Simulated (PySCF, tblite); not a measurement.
# B3GeH8N3O: geometry, infrared bands and NMR shifts

What infrared bands and NMR shifts should B3GeH8N3O (`[GeH3][O]B1NBNBN1`) show?

The runs use tblite 0.8.0 and PySCF 2.14.0, with density-fitted response routines of our own; the level of theory stands in each step. All values are computed, except where a source is named. Atoms count from 0, in the outputs and in this text.

### 1 The starting structure

16 atoms, charge 0, multiplicity 1; geometry from: force field or distance geometry start.

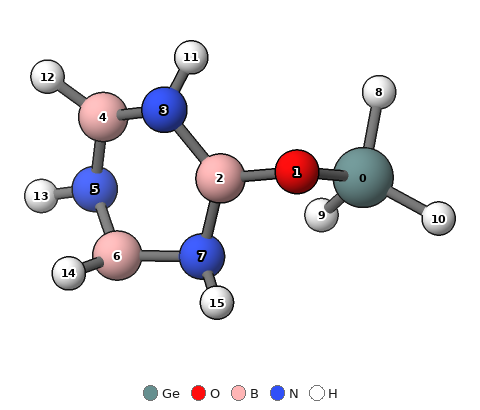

As it starts; germanium teal, oxygen red, boron pink, nitrogen blue, hydrogen white, atoms numbered.

### 2 Optimising the geometry with GFN2-xTB

The job: settings as JSON, then the geometry in Å.

```
{"job": {"kind": "relax", "xc": "GFN2-xTB", "basis": "xTB"}, "charge": 0, "multiplicity": 1}
Ge     2.701700     0.159400    -0.515800
O      1.735300     0.860700     0.828100
B      0.368500     0.412600     0.585700
N     -0.734500     1.394100     0.163900
B     -1.896100     0.722400    -0.524000
N     -1.998900    -0.784900    -0.652000
B     -1.358800    -1.326200     0.630800
N      0.139400    -1.075100     0.751500
H      2.746000     1.269000    -1.606300
H      1.918200    -1.020300    -1.130200
H      4.115400    -0.242000    -0.111900
H     -0.392700     2.179400    -0.392800
H     -2.921100     1.322100    -0.632800
H     -2.946900    -1.136600    -0.807400
H     -2.049500    -1.255100     1.597500
H      0.566500    -1.470700     1.606700
```

Started as:

```console
OMP_NUM_THREADS=1 python probes_run.py task.json out
```

This one command runs all jobs of the session in turn.

What it wrote:

```text
step      E/eV     max force
  0    -617.13909    3.597
  1    -617.73848    2.603
  2    -618.42711    2.505
  3    -618.60653    1.261
  4    -618.75471    1.390
  5    -618.89049    1.508
  6    -619.18739    1.268
  7    -619.33185    1.352
  8    -619.44207    0.993
  9    -619.58277    0.785
 10    -619.65693    0.724
 11    -619.75411    0.751
 12    -619.84277    0.905
 13    -619.93093    0.851
 14    -620.02082    0.694
 15    -620.11525    0.624
 16    -620.16636    0.449
 17    -620.18505    0.442
 18    -620.19842    0.430
 19    -620.20878    0.238
 20    -620.22129    0.220
 21    -620.22791    0.260
 22    -620.23519    0.195
 23    -620.24000    0.165
 24    -620.24369    0.155
 25    -620.24678    0.156
 26    -620.25133    0.229
 27    -620.25810    0.299
 28    -620.26690    0.292
 29    -620.27621    0.305
 30    -620.28457    0.239
 31    -620.29140    0.206
 32    -620.29803    0.171
 33    -620.30451    0.174
 34    -620.31003    0.232
 35    -620.31557    0.222
 36    -620.32182    0.205
 37    -620.32770    0.189
 38    -620.33229    0.189
 39    -620.33572    0.172
 40    -620.33912    0.150
 41    -620.34365    0.181
 42    -620.34989    0.262
 43    -620.35792    0.333
 44    -620.36657    0.331
 45    -620.37383    0.227
 46    -620.37990    0.221
 47    -620.38519    0.207
 48    -620.39372    0.353
 49    -620.40783    0.335
 50    -620.42075    0.387
 51    -620.42936    0.223
 52    -620.43394    0.211
 53    -620.43807    0.133
 54    -620.44338    0.174
 55    -620.44728    0.119
 56    -620.45019    0.121
 57    -620.45214    0.104
 58    -620.45426    0.114
 59    -620.45681    0.111
 60    -620.45883    0.086
 61    -620.45994    0.065
 62    -620.46059    0.058
 63    -620.46113    0.053
 64    -620.46182    0.066
 65    -620.46264    0.083
 66    -620.46365    0.066
 67    -620.46456    0.062
 68    -620.46505    0.055
 69    -620.46535    0.050
 70    -620.46568    0.058
 71    -620.46634    0.064
 72    -620.46718    0.059
 73    -620.46795    0.052
 74    -620.46845    0.048
 75    -620.46884    0.048
 76    -620.46932    0.080
 77    -620.47007    0.081
 78    -620.47087    0.126
 79    -620.47179    0.063
 80    -620.47230    0.057
 81    -620.47289    0.049
 82    -620.47333    0.053
 83    -620.47383    0.062
 84    -620.47422    0.046
 85    -620.47467    0.048
 86    -620.47507    0.054
 87    -620.47582    0.058
 88    -620.47661    0.078
 89    -620.47760    0.082
 90    -620.47866    0.074
 91    -620.47975    0.073
 92    -620.48104    0.084
 93    -620.48267    0.088
 94    -620.48506    0.100
 95    -620.48655    0.104
 96    -620.48820    0.082
 97    -620.48960    0.089
 98    -620.49072    0.089
 99    -620.49204    0.073
100    -620.49339    0.062
101    -620.49420    0.060
102    -620.49482    0.043
103    -620.49514    0.031
104    -620.49535    0.034
105    -620.49553    0.037
106    -620.49573    0.033
107    -620.49595    0.038
108    -620.49618    0.036
109    -620.49643    0.036
110    -620.49669    0.042
111    -620.49697    0.047
112    -620.49729    0.047
113    -620.49770    0.044
114    -620.49820    0.057
115    -620.49886    0.058
116    -620.49953    0.064
117    -620.50007    0.066
118    -620.50047    0.057
119    -620.50091    0.046
120    -620.50152    0.072
121    -620.50232    0.086
122    -620.50312    0.065
123    -620.50359    0.036
124    -620.50376    0.028
125    -620.50384    0.017
126    -620.50388    0.015
127    -620.50392    0.018
128    -620.50397    0.016
129    -620.50402    0.015
130    -620.50406    0.013
131    -620.50408    0.007
```

Along the way: (not every step is listed)

| step | energy from step 0 (eV) | largest force (eV/Å) |
| --- | --- | --- |
| 0 | 0.0000 | 3.5968 |
| 1 | -0.5994 | 2.6035 |
| 2 | -1.2880 | 2.5045 |
| 3 | -1.4674 | 1.2610 |
| 4 | -1.6156 | 1.3899 |
| 5 | -1.7514 | 1.5083 |
| 6 | -2.0483 | 1.2679 |
| 7 | -2.1928 | 1.3521 |
| 8 | -2.3030 | 0.9928 |
| 19 | -3.0697 | 0.2385 |
| 30 | -3.1455 | 0.2391 |
| 41 | -3.2046 | 0.1808 |
| 52 | -3.2948 | 0.2109 |
| 63 | -3.3220 | 0.0533 |
| 74 | -3.3294 | 0.0484 |
| 85 | -3.3356 | 0.0483 |
| 96 | -3.3491 | 0.0820 |
| 107 | -3.3569 | 0.0376 |
| 118 | -3.3614 | 0.0567 |
| 126 | -3.3648 | 0.0146 |
| 127 | -3.3648 | 0.0175 |
| 128 | -3.3649 | 0.0164 |
| 129 | -3.3649 | 0.0150 |
| 130 | -3.3650 | 0.0134 |
| 131 | -3.3650 | 0.0068 |

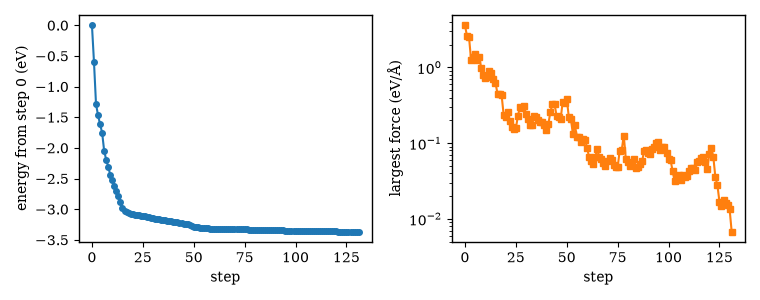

Energy and largest force along the relaxation.

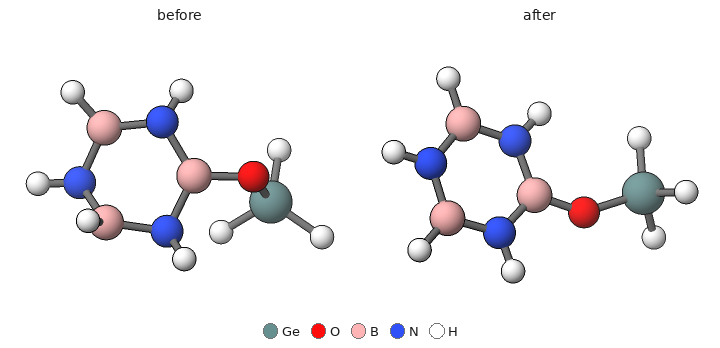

Before and after, at one scale.

Distances of close pairs at the start and the end, largest changes first:

| bond | before (Å) | after (Å) | change (Å) |
| --- | --- | --- | --- |
| N5–B6 | 1.532 | 1.418 | -0.114 |
| B2–N3 | 1.536 | 1.425 | -0.110 |
| B6–N7 | 1.524 | 1.414 | -0.110 |
| B4–N5 | 1.516 | 1.417 | -0.099 |
| O1–B2 | 1.459 | 1.364 | -0.095 |
| N3–B4 | 1.508 | 1.415 | -0.093 |
| B2–N7 | 1.514 | 1.424 | -0.090 |
| Ge0–O1 | 1.798 | 1.710 | -0.087 |

The end geometry stands in the next job.

### 3 Infrared spectrum with GFN2-xTB

The job: settings as JSON, then the geometry in Å.

```
{"job": {"kind": "ir", "xc": "GFN2-xTB", "basis": "xTB"}, "charge": 0, "multiplicity": 1}
Ge     3.058463     0.485522    -0.606054
O      1.651974    -0.304587    -0.037458
B      0.294863    -0.231803     0.078405
N     -0.486842     0.830572    -0.462165
B     -1.895046     0.885131    -0.340283
N     -2.521261    -0.178338     0.356803
B     -1.809454    -1.266877     0.922627
N     -0.404090    -1.265105     0.765412
H      2.748270     1.599121    -1.576265
H      3.845547    -0.602812    -1.272390
H      3.762762     1.024894     0.606289
H     -0.002309     1.569518    -0.950532
H     -2.511530     1.773358    -0.796383
H     -3.524341    -0.158353     0.457387
H     -2.357611    -2.131556     1.495972
H      0.143004    -2.019742     1.149673
```

What it wrote:

```text
mode    cm-1     km/mol
  1     -25.1      0.16
  2      51.7      0.57
  3      70.4      0.43
  4     148.5      1.20
  5     258.5      7.21
  6     264.8      0.01
  7     338.3      0.92
  8     377.1      6.86
  9     508.0      2.40
 10     544.6     49.01
 11     573.2     92.60
 12     586.7    101.83
 13     603.1     72.15
 14     659.8     18.19
 15     687.4      2.35
 16     714.6     30.19
 17     761.4    480.44
 18     796.1      0.77
 19     797.5     42.30
 20     807.7     46.80
 21     809.9    154.10
 22     817.6    550.22
 23     839.5      0.28
 24     937.6      5.49
 25     984.0      0.12
 26    1059.1     13.47
 27    1066.5     14.09
 28    1177.6    322.48
 29    1195.7      0.32
 30    1229.3      4.51
 31    1301.5     33.62
 32    1326.4     48.30
 33    1396.6    551.40
 34    1406.2   1218.39
 35    1897.4    156.78
 36    1980.9    475.90
 37    2015.8    497.66
 38    2594.9    320.47
 39    2600.7    134.50
 40    3441.9      8.30
 41    3466.3      1.90
 42    3471.3      0.88
```

Hardware: 1 thread of Arm Neoverse V1, shared host.

The strongest bands and the atoms that carry them (share of the mass-weighted mode):

| cm⁻¹ | km/mol | atoms |
| --- | --- | --- |
| 761 | 480.4 | H9 22 %, H10 21 %, H8 20 %, O1 12 % |
| 818 | 550.2 | H14 20 %, H12 16 %, H13 15 % |
| 1178 | 322.5 | B2 34 %, O1 25 %, H15 15 % |
| 1397 | 551.4 | N5 30 %, B2 18 %, B6 12 %, N3 12 % |
| 1406 | 1218.4 | N7 23 %, B4 19 %, N3 17 %, B6 16 % |
| 1981 | 475.9 | H10 62 %, H8 24 %, H9 13 % |
| 2016 | 497.7 | H9 76 %, H10 21 % |
| 2595 | 320.5 | H12 52 %, H14 40 % |

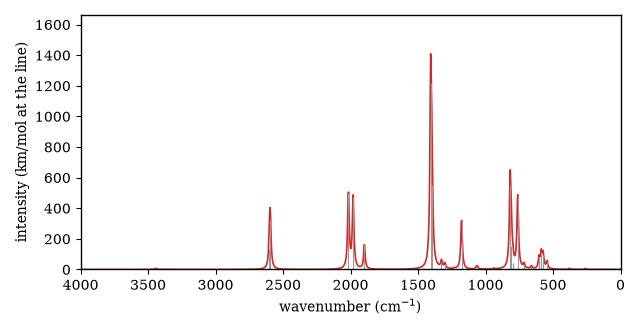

The infrared spectrum from these modes, unscaled. Lines are broadened to a width of 14 cm⁻¹ (Lorentzian).

### 4 Nuclear shieldings: PBE0/pcSseg-1

The job, as its differences from that of step 3:

```diff
@@ -1,2 +1,2 @@
-{"job": {"kind": "ir", "xc": "GFN2-xTB", "basis": "xTB"}, "charge": 0, "multiplicity": 1}
+{"job": {"kind": "nmr", "xc": "PBE0", "basis": "pcSseg-1"}, "charge": 0, "multiplicity": 1}
 Ge     3.058463     0.485522    -0.606054
```

Method: GIAO PBE0/pcSseg-1 NMR shielding, non-relativistic, gas phase.

What it wrote:

```text
coarse grid: 63272 points
cycle   1  E = -2395.0848830448  dE =  5.866e-01  |g| = 1.206e+00  |ddm| = 3.682e+00
cycle   2  E = -2394.8465252934  dE =  2.384e-01  |g| = 1.626e+00  |ddm| = 1.660e+00
cycle   3  E = -2395.2554925646  dE = -4.090e-01  |g| = 2.612e-01  |ddm| = 1.196e+00
cycle   4  E = -2395.2669331455  dE = -1.144e-02  |g| = 8.303e-02  |ddm| = 1.990e-01
cycle   5  E = -2395.2679464959  dE = -1.013e-03  |g| = 1.929e-02  |ddm| = 5.700e-02
cycle   6  E = -2395.2680228220  dE = -7.633e-05  |g| = 4.284e-03  |ddm| = 1.355e-02
cycle   7  E = -2395.2680254222  dE = -2.600e-06  |g| = 1.047e-03  |ddm| = 3.053e-03
final grid: 133824 points
cycle   8  E = -2395.2680389378  dE =  4.545e-08  |g| = 1.274e-03  |ddm| = 1.841e-03
cycle   9  E = -2395.2680387222  dE =  2.155e-07  |g| = 1.689e-03  |ddm| = 1.626e-03
cycle  10  E = -2395.2680392061  dE = -4.838e-07  |g| = 1.691e-04  |ddm| = 9.298e-04
cycle  11  E = -2395.2680392123  dE = -6.259e-09  |g| = 1.722e-05  |ddm| = 1.201e-04
cycle  12  E = -2395.2680392124  dE = -5.002e-11  |g| = 3.204e-06  |ddm| = 1.098e-05
converged SCF energy = -2395.2680392124

GIAO shielding tensors (ppm)
atom      isotropic    diamagn.    paramagn.     s11        s22        s33       span
  0 Ge    1429.251    2755.046   -1325.796   1304.095   1340.070   1643.588    339.493
  1 O      289.138     404.325    -115.187    191.330    307.294    368.789    177.459
  2 B       80.072     197.286    -117.214     68.679     75.223     96.314     27.634
  3 N      145.191     326.836    -181.645     40.127    167.166    228.279    188.153
  4 B       73.006     196.521    -123.515     44.471     60.366    114.182     69.710
  5 N      129.051     322.762    -193.712     -8.691    159.505    236.338    245.030
  6 B       72.881     196.163    -123.281     44.138     60.253    114.253     70.116
  7 N      138.547     326.509    -187.962     32.237    165.497    217.908    185.671
  8 H       26.413      28.767      -2.355     19.280     23.234     36.723     17.443
  9 H       26.704      28.132      -1.428     19.621     22.497     37.993     18.371
 10 H       26.677      28.293      -1.616     19.853     22.378     37.800     17.947
 11 H       26.968      34.514      -7.546     20.885     28.784     31.234     10.349
 12 H       27.059      29.991      -2.932     24.300     27.409     29.468      5.168
 13 H       26.226      28.615      -2.389     22.030     25.480     31.168      9.138
 14 H       27.060      29.224      -2.163     24.358     27.300     29.523      5.165
 15 H       26.706      32.765      -6.060     21.457     27.434     31.226      9.769
```

Run time: 35 s. Hardware: 1 thread of Arm Neoverse V1, shared host; peak memory 0.92 GiB.

The references, computed at this level on geometries of the same kind, shield at (ppm): ¹H TMS 31.72, ¹⁵N NH3 267.7, ¹⁷O H2O 336.1, ¹¹B BF3·OEt2 100.1, ⁷³Ge GeMe4 1331. Their shielding less the atom's gives the shift. The references are single molecules in the gas phase, so shifts against H2O, NH3, PH3, H3PO4 or CFCl3 are not on the usual liquid scales and can be off by tens of ppm. Atoms listed in one row are averaged.

| atoms | environment | σ (ppm) | δ (ppm) |
| --- | --- | --- | --- |
| H13 | hydrogen on a nitrogen bonded to 2 B, in a 6-membered ring | 26.23 | 5.49 |
| H8, H9, H10 | hydrogen on a germanium bonded to O | 26.60 | 5.12 |
| H11, H15 | hydrogen on a nitrogen bonded to 2 B, in a 6-membered ring | 26.84 | 4.88 |
| H12, H14 | hydrogen on a boron bonded to 2 N, in a 6-membered ring | 27.06 | 4.66 |
| Ge0 | germanium bonded to O, 3 H | 1429 | -98 |
| O1 | oxygen bonded to B, Ge | 289.1 | 46.9 |
| B4, B6 | boron bonded to 2 N, H, in a 6-membered ring | 72.9 | 27.1 |
| B2 | boron bonded to 2 N, O, in a 6-membered ring | 80.1 | 20.0 |
| N5 | nitrogen bonded to 2 B, H, in a 6-membered ring | 129.1 | 138.7 |
| N3, N7 | nitrogen bonded to 2 B, H, in a 6-membered ring | 141.9 | 125.9 |

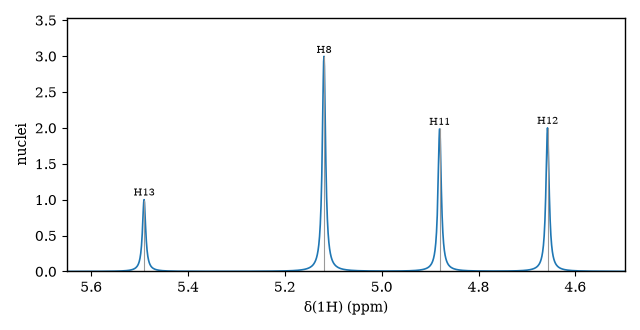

¹H lines at the computed shifts, without couplings. Lines are broadened to a width of 0.01 ppm (Lorentzian).

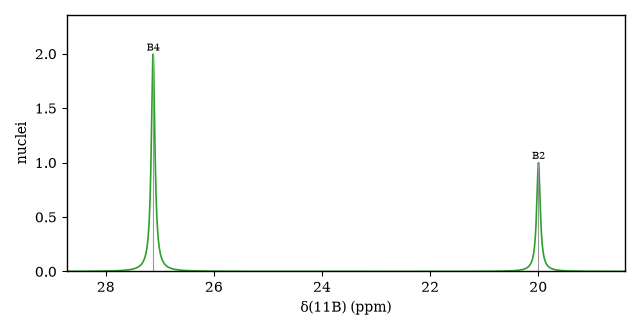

¹¹B lines at the computed shifts, without couplings. Lines are broadened to a width of 0.08 ppm (Lorentzian).

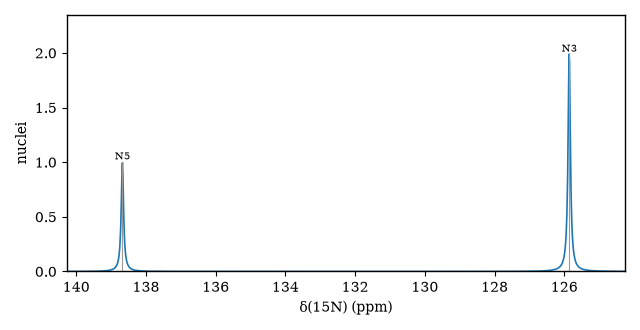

¹⁵N lines at the computed shifts, without couplings. Lines are broadened to a width of 0.08 ppm (Lorentzian).

Charges from the same density, by scheme (e):

| atoms | Mulliken | IAO | Hirshfeld | ESP fit |
| --- | --- | --- | --- | --- |
| Ge0 | 0.56 | 0.76 | 0.41 | 0.44 |
| O1 | -0.72 | -0.63 | -0.28 | -0.57 |
| B2 | 0.59 | 0.45 | 0.24 | 0.94 |
| N3, N7 | -0.54 | -0.48 | -0.24 | -0.84 |
| B4, B6 | 0.32 | 0.18 | 0.15 | 0.53 |
| N5 | -0.53 | -0.46 | -0.23 | -0.72 |

IAO charges:

Ge0 0.76; O1 -0.63; B2 0.45; N3 -0.49; B4 0.18; N5 -0.46; B6 0.18; N7 -0.48; H8 -0.12; H9 -0.10; H10 -0.10; H11 0.27; H12 -0.01; H13 0.28; H14 -0.01; H15 0.28

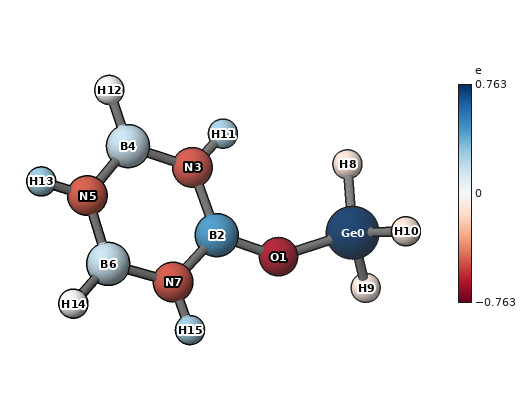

IAO charges, as colours on the atoms.

Mayer bond orders: Ge0–O1 0.76, O1–B2 1.09, B2–N3 1.10, N3–B4 1.17, B4–N5 1.17, N5–B6 1.15, B6–N7 1.19, N7–B2 1.11.

Ring of atoms B2, N3, B4, N5, B6, N7: NICS(0) -3.1, NICS(1) -3.0, NICS(1)zz -4.1 ppm (means of both faces).

### 5 Summary of results

| quantity | value |
| --- | --- |
| strongest single infrared mode (GFN2-xTB) | 1406 cm⁻¹, 1218 km/mol |
| zero-point energy (GFN2-xTB) | 66.6 kcal/mol |
| ¹H shifts against TMS (PBE0/pcSseg-1, means over atoms taken as alike) | 5.49, 5.12, 4.88, 4.66 ppm |
| ⁷³Ge shifts against GeMe4 (PBE0/pcSseg-1) | -98 ppm |
| ¹⁷O shifts against H2O (PBE0/pcSseg-1) | 46.9 ppm |
| ¹¹B shifts against BF3·OEt2 (PBE0/pcSseg-1, means over atoms taken as alike) | 27.1, 20.0 ppm |
| ¹⁵N shifts against NH3 (PBE0/pcSseg-1, means over atoms taken as alike) | 138.7, 125.9 ppm |

In words: The optimisation took 131 steps and gained 3.365 eV; among the close pairs (by a distance rule), N5–B6 changed most, from 1.532 to 1.418 Å. The lowest mode is imaginary (25i cm⁻¹), so the xTB geometry is not a minimum. The strongest single mode, at 1406 cm⁻¹, has its largest shares on N7, B4, N3 and B6 (the list is cut at 4 atoms). Unscaled tight-binding wavenumbers are off by several per cent, some by more. Its intensities can rank the bands wrongly. At PBE0/pcSseg-1: The widest tensor belongs to Ge0: span 339 ppm, with a paramagnetic part of -1326 ppm. Spin-orbit coupling is left out, which matters for shieldings and couplings at and beside the heavy atoms.
